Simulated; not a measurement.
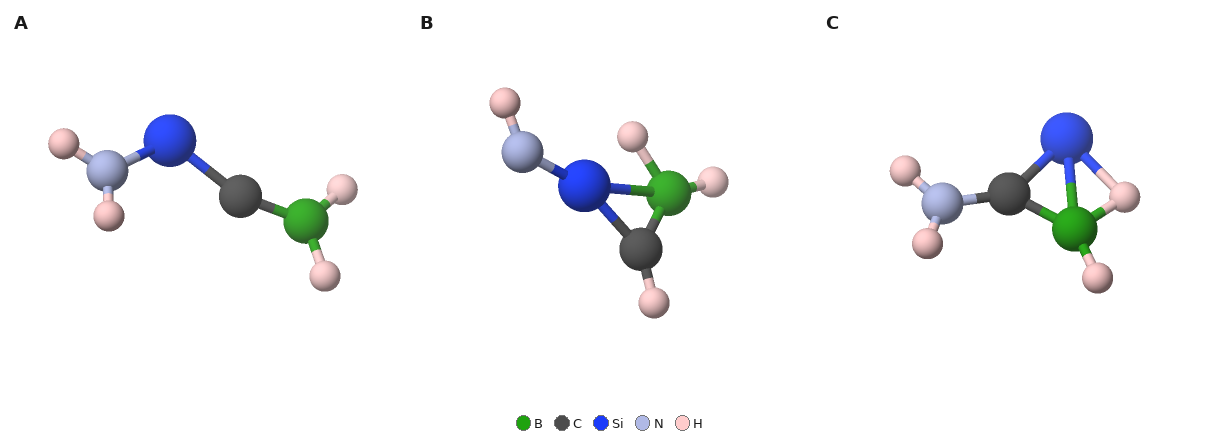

3 stationary structures of one formula. Geometries: PBE0-D4/def2-TZVP. Electronic energies: RHF-CCSD(T) (frozen core)/def2-TZVPP, without zero-point energy. No frequency run is at hand to confirm each as a minimum. Each is one conformer, not always the lowest.

Which structure is the most stable?

Answer. C is lowest (Cs); B lies 0.367 eV above it (Cs), A lies 1.071 eV above it (Cs).

Timing: 3 timed runs behind this (CCSD(T)/def2-TZVPP; inputs of 8 atoms) needed 19 to 25 s of wall time each, on 2 threads of Intel Xeon 6975P-C. The hosts were shared, and the program was a development build.
